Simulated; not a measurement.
A series of calculations on C₂H₈N₂Si

**1. Relaxation**

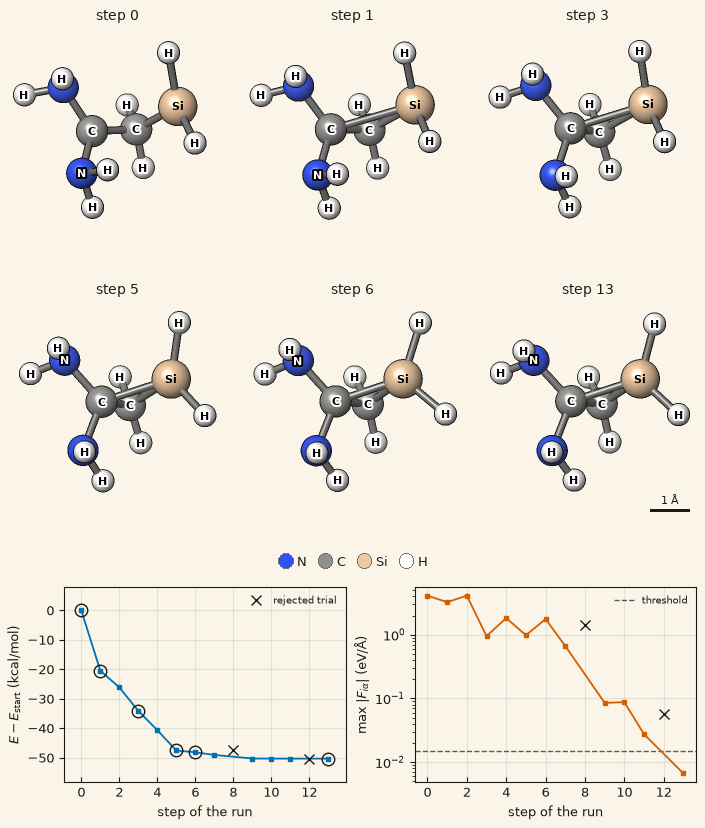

Frames of a relaxation of C2H8N2Si, marked on the history of the run. Style: ball-and-stick. Shown at a tilt.

The run was meant to prepare an end point of a later path (inversion) calculation, from a guessed geometry; whether the relaxed structure still is that end point isn't judged here.

All numbers below come from RKS BHLYP-D4/6-31G*. (no spin polarisation; force threshold 0.015 eV/Å; at most 40 steps)

What happens along the run?

Answer. An H atom moves most after the best rigid fit: 0.71 Å. By element the largest moves are H 0.71 Å, C 0.43 Å, Si 0.33 Å, N 0.14 Å. Among the contacts that change: C–Si 2.314 → 1.879 Å, N–Si 3.003 → 2.795 Å, C–Si 1.712 → 1.862 Å, H–Si 1.525 → 1.468 Å. New bonds form: C–Si (2.31 → 1.88 Å). Bond angles that change, for instance: C–C–Si 91.4° → 66.4°, N–C–C 125.4° → 114.5°, N–C–C 121.5° → 112.3°. The energy falls by 50.3 kcal/mol in 11 accepted moves (13 points after the start). The largest force component goes from 4.1 to 0.0067 eV/Å. The line search rejected the trial steps at points 8, 12 of the run, counted from 0. Cost: 38 s on 2 threads of Arm Neoverse V2, on a shared host, peak memory 0.21 GiB. From step 0 to 1: an H atom moves most (0.19 Å), energy −20.4 kcal/mol. From step 1 to 3: an H atom moves most (0.17 Å), energy −13.7 kcal/mol. From step 3 to 5: H atoms move most (0.30 Å), energy −13.4 kcal/mol. From step 5 to 6: an H atom moves most (0.19 Å), energy −0.63 kcal/mol. From step 6 to 13: the Si atom moves most (0.08 Å), energy −2.13 kcal/mol.

```tsv
step	E − E(0), kcal/mol	largest force component, eV/Å	note
0	0.00	4.1044	
1	-20.43	3.2465	
2	-26.12	4.1107	
3	-34.09	0.9501	
4	-40.62	1.8299	
5	-47.51	0.9828	
6	-48.13	1.7665	
7	-49.01	0.6643	
8	-47.20	1.4282	rejected
9	-50.23	0.0855	
10	-50.25	0.0873	
11	-50.26	0.0274	
12	-50.26	0.0570	rejected
13	-50.27	0.0067
```

**2. Relaxation**

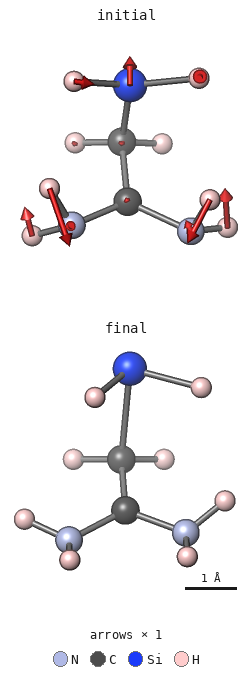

The structure of C₂H₈N₂Si before (top) and after (bottom) a relaxation, at one scale. The red arrows give the displacements, at their true length.

A ball-and-stick model, seen face on.

The run was meant to prepare an end point of a later path (inversion) calculation, from a guessed geometry; whether the relaxed structure still is that end point isn't judged here.

Theory: RKS BHLYP-D4/6-31G*. Set-up: no spin polarisation; force threshold 0.015 eV/Å; at most 40 steps.

Question: Describe what moved and what it gained.

Answer: Over 17 accepted moves (18 points after the start) the energy falls by 248.7 kJ/mol. The largest force component goes from 4.2 to 0.0082 eV/Å. The line search rejected the trial step at point 9 of the run, counted from 0. The largest move after the best rigid fit is that of an H atom, 1.22 Å. By element the largest moves are H 1.22 Å, Si 0.64 Å, N 0.25 Å, C 0.10 Å. Some distances before and after: C–Si 2.314 → 2.783 Å, C–Si 1.712 → 2.076 Å, C–N 1.450 → 1.344 Å, C–C 1.516 → 1.419 Å. Among the angles between lasting bonds that change: C–Si–H 118.2° → 91.6°, C–Si–H 118.8° → 93.5°, H–Si–H 110.1° → 93.5°.

**3. Path**

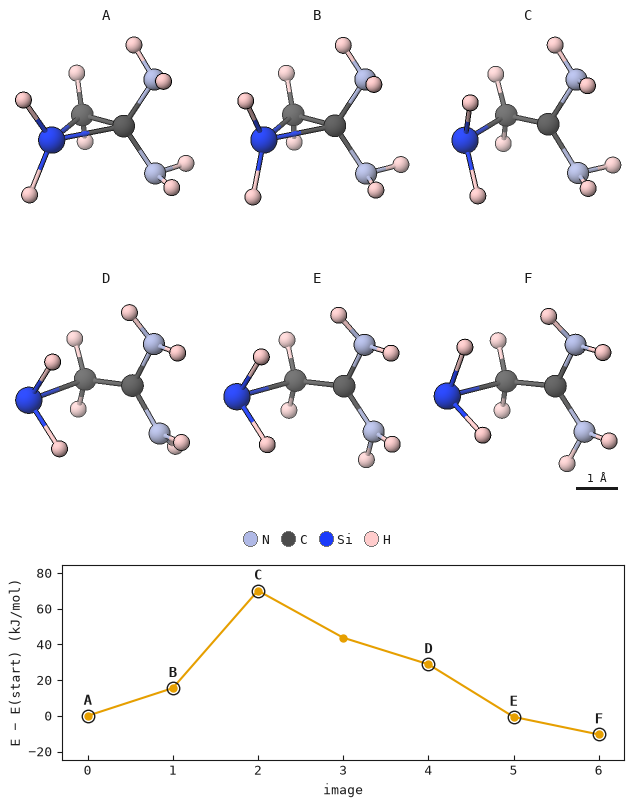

A search for the minimum-energy path of C₂H₈N₂Si by the nudged elastic band. Images are numbered from 0 (start) to 6 (end). Frames A to F are images 0, 1, 2, 4, 5, 6. Style: ball-and-stick. Shown at a tilt.

Theory: RKS BHLYP-D4/6-31G* in the program. Run with 5 movable images; climbing image; force threshold 0.05 eV/Å; iteration limit 60; starting path by image-dependent pair potential.

Question: Read off the barrier and say what moves.

Answer: The highest point, image 2, lies 70.1 kJ/mol above the start and 80.6 kJ/mol above the end; the end is at −10.4 kJ/mol relative to the start. Breaking: C–Si (1.88 → 2.78 Å). The band converged in 12 iterations, with a climbing image at the top. At the top, the vibrational analysis gives one imaginary mode (509i cm⁻¹), as a transition state must have.

The run took 2.6 min on 2 threads of Arm Neoverse V2, on a shared host, peak memory 0.21 GiB.
